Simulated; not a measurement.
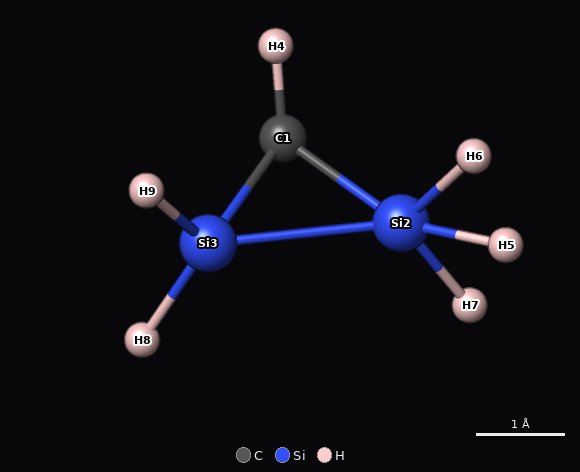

Starting structure of CH6Si2. Style: ball-and-stick. Shown face on.

Method: RKS PBE-D4/def2-SVP.

Input file:
```yaml
crystal:
  periodic: [false, false, false]
  atoms:
    - {symbol: C, position_ang: [-0.737176, 0.037744, -0.657522]}
    - {symbol: Si, position_ang: [0.887712, 0.865296, -0.133455]}
    - {symbol: Si, position_ang: [-0.081871, -0.906772, 0.851837]}
    - {symbol: H, position_ang: [-1.651216, 0.612269, -0.523458]}
    - {symbol: H, position_ang: [1.807563, 1.896453, 0.193639]}
    - {symbol: H, position_ang: [0.774897, 2.230975, 0.430239]}
    - {symbol: H, position_ang: [2.029701, 0.714842, -1.065522]}
    - {symbol: H, position_ang: [0.384850, -2.291474, 0.606289]}
    - {symbol: H, position_ang: [-0.868653, -0.772487, 2.100237]}
basis:
  gaussian: {orbitals: def2-SVP}
hamiltonian: {xc: pbe, dispersion: d4}
relax: {f_tol: 0.03, max_steps: 250}
```

Launched with:
```bash
dft run in.yaml --threads 2 --pin off --events-out ev --progress --plain --max-ram 4352MiB
```

### Predict the outcome.

The energy falls by 486.6 kJ/mol in 20 accepted moves (21 points after the start). Largest force component: 4.6 eV/Å at the start, 0.025 eV/Å at the end. The line search rejected the trial step at point 20 of the run, counted from 0. The largest move after the best rigid fit is that of H9, 1.61 Å. Largest moves by element: H 1.61 Å, C 0.80 Å, Si 0.54 Å. Some distances before and after: Si2–Si3 2.247 → 3.181 Å, C1–Si3 1.897 → 1.726 Å, Si2–H5 1.420 → 1.507 Å, C1–Si2 1.897 → 1.859 Å. Bonds break: Si2–Si3 (2.25 → 3.18 Å). Bond angles that change, for instance: H5–Si2–H6 45.0° → 108.4°, Si2–C1–Si3 72.6° → 125.1°, C1–Si2–H5 159.2° → 109.9°.

The structure at the end:

```xyz
9

C    -0.4227    0.3030    0.0303
Si    1.0848    1.3187   -0.3570
Si   -0.4355   -1.1202    1.0070
H    -1.3904    0.6227   -0.3980
H     2.2711    0.7893    0.4066
H     0.8869    2.7677    0.0153
H     1.4181    1.2851   -1.8287
H     0.8092   -1.6704    1.6300
H    -1.6757   -1.9090    1.2967
```

After the run, drawn alike:

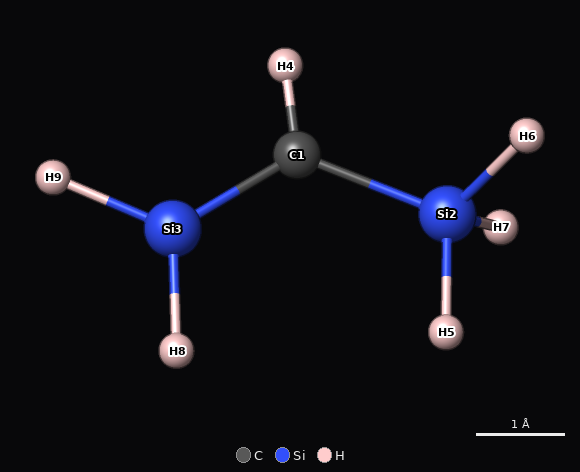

The run behind this (9 atoms in its input) needed 27 s on 2 threads of Arm Neoverse V1. The host was shared, and the program was a development build.
